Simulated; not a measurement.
# PtCS2 (slab): what the fields show

The calculation's input:

```
crystal:
  lattice:
    - [3.5413046828, 0.0, 0.0]
    - [-1.7706523414, 3.0668598179, 0.0]
    - [0.0, 0.0, 19.4838786624]
  atoms:
    - { symbol: Pt, position: [0.0, 0.0, 0.2690398263] }
    - { symbol: S, position: [0.3333333333, 0.6666666667, 0.3327817205] }
    - { symbol: S, position: [0.6666666667, 0.3333333333, 0.2052979322] }
    - { symbol: C, position: [0.4444444444, 0.5555555556, 0.4544207453], spin: 2.0 }
basis:
  ecutwfc: 420
kpoints:
  mp_grid: { grid: [9, 9, 1] }
hamiltonian:
  xc: pbe
  pseudopotentials: { kind: paw, paw: { folder: soft_1 } }
  dispersion: d3bj
scf:
  occupations: { method: gaussian, width: 0.05 }
output:
  forces: true
  eigenvalues: true
  populations: true
  write_density: true
  write_potential: true
  elf: true
  volumetric_format: npy
magnetization:
  spin_polarized: true
efield:
  axis: 3
  dipole_correction: true
  ramp_width: 0.04
```

Launched as:

```sh
dft run input.yaml --threads 1 --pin off --max-ram 3072MiB --backend cpu --events-out ev --progress --plain --runs-dir out
```

A point of a scan over the structure, not its minimum; not relaxed (largest force 1.4 eV/Å); PAW files of the earlier set (soft_1); spin-polarised.

The calculation used an electronic-structure code, DFT PBE+D3(BJ), scalar-relativistic, plane waves, PAW.

The density is the valence pseudo-density of a PAW calculation; it isn't the true density close to the nuclei.

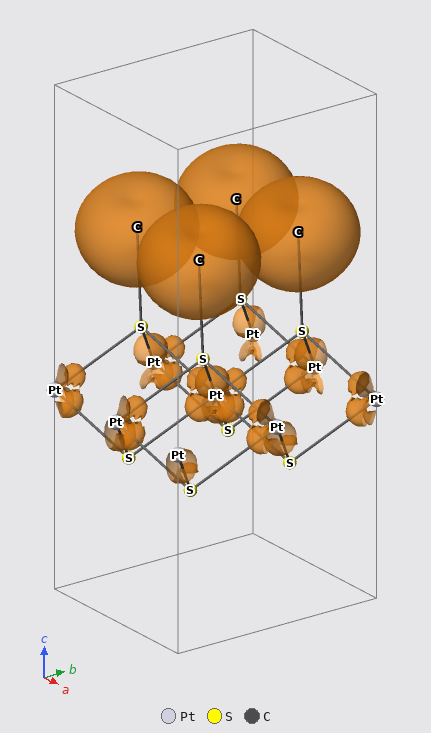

Figure 1. Isosurfaces of the spin density at +0.04 (orange) and −0.04 e/Å³ (purple), seen slightly off an axis. Sticks mark near contacts.

Q: Where is the spin, and how is it ordered?

A: The spin density sits on C: +1.3 μB in one cell of 4 atoms, with smaller moments on other sites: Pt (up to +0.11 μB) and S (up to +0.06 μB): a single local moment. The cell of the calculation (4 atoms) carries 2.0 μB of net spin moment. Only one sign reaches the isovalue.

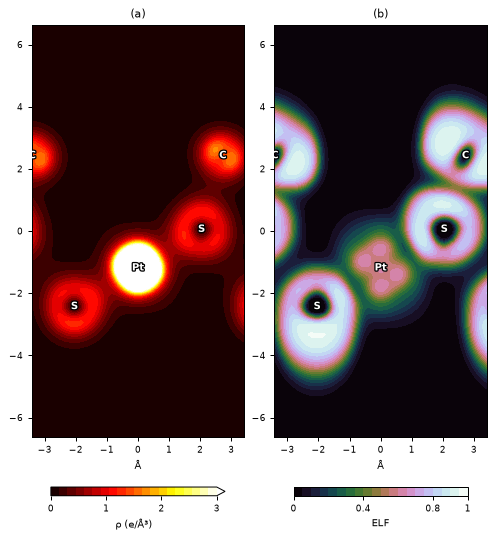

Figure 2. (a) valence charge density (pseudo); (b) electron localisation function on the (110) plane of the calculation cell, a cut from vacuum to vacuum.

Q: Interpret the plot.

A: The plane passes through Pt, S and C nuclei.
Pt–S (2.39 Å): ρ is about 0.66 e/Å³ halfway; the ELF peaks at about 0.90 in the valence shell of S, 0.8 Å from its nucleus, and is about 0.45 at the midpoint.
C–S (2.47 Å): ρ is about 0.35 e/Å³ halfway; the ELF peaks at about 0.90 in the valence shell of S, 0.8 Å from its nucleus, and drops to about 0.45 between the two atoms.
The density dies away to nearly zero in the vacuum.
The features right at Pt lie inside the PAW spheres, where the map follows smoothed inner orbitals and isn't to be read closely.

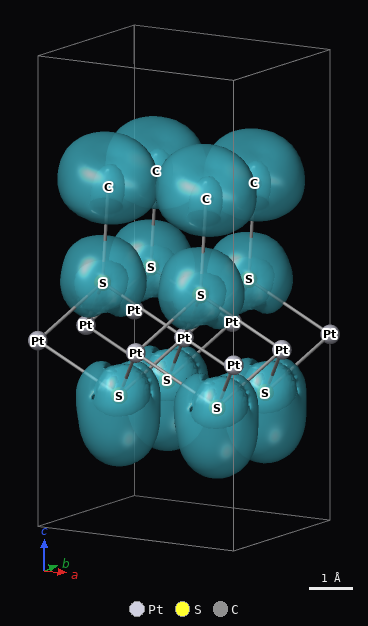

Figure 3. Isosurface of the electron localisation function at 0.75 (cyan), seen slightly off an axis. Only the valence region is drawn (cores and ρ < 0.01 e/Å³ removed). Sticks mark near contacts.

Q: Describe the localisation domains.

A: The ELF exceeds this value in one region wrapped around C (its valence shell) and two regions wrapped around S (the valence shell of each), counted in one cell of 4 atoms. Counts are for one cell; the picture repeats the cell along the surface.

Q: Metal or insulator at this level of theory?

A: It is gapless in this calculation (a metal or semimetal).

A run of the PBE+D3(BJ) single point behind this (4 atoms in its input) needed 39 s of wall time on one thread of Arm Neoverse V2, with a peak memory of 0.49 GiB. The host was shared with other jobs. The program was a development build.
